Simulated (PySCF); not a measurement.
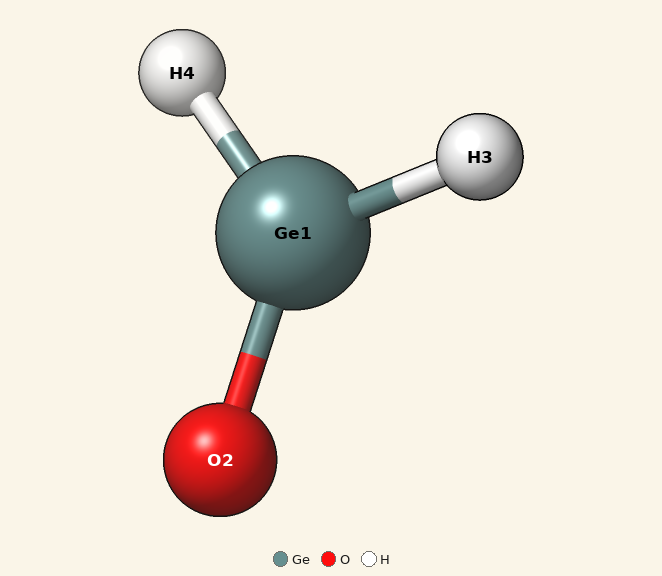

The atoms are numbered. The geometry was computed by an optimisation with PBE0-D4/def2-TZVP. No frequency run is at hand to confirm it as a minimum.

### Describe the coordination of atom 1.

Ge1 has 3 neighbours (O2 at 1.63, H3 at 1.54, H4 at 1.54 Å); the arrangement is trigonal planar.

The PBE0-D4/def2-TZVP relaxation behind this (4 atoms in its input) took 14 s of wall time on 4 threads of Arm Neoverse V2. The host was shared with other jobs, which can slow a run.
